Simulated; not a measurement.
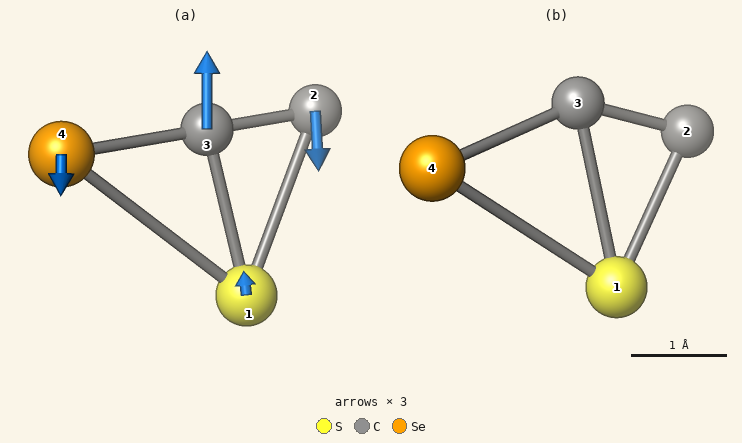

The structure of C2SeS before (left) and after (right) a relaxation, at one scale. The blue arrows give the displacements, magnified 3 times.

A ball-and-stick model, seen at a tilt.



Theory: RKS PBE-D4/def2-SVP. Settings: force threshold 0.03 eV/Å; at most 250 steps.

### What changed between the two?

The largest move after the best rigid fit is that of C3, 0.28 Å. Largest moves by element: C 0.28 Å, Se 0.15 Å, S 0.09 Å. Some distances before and after: S1–C2 2.119 → 1.853 Å, S1–C3 1.800 → 1.982 Å, S1–Se4 2.580 → 2.448 Å, C3–Se4 1.709 → 1.836 Å. Bond angles that change, for instance: C2–C3–Se4 180.0° → 144.6°, S1–C3–C2 85.4° → 65.0°, S1–C2–C3 57.8° → 75.8°. The energy falls by 58.5 kJ/mol in 8 accepted moves (9 points after the start). Largest force component: 2.6 eV/Å at the start, 0.0076 eV/Å at the end. The line search rejected the trial step at point 5 of the run, counted from 0. Cost: 13 s on 2 threads of Arm Neoverse V2 (shared host).
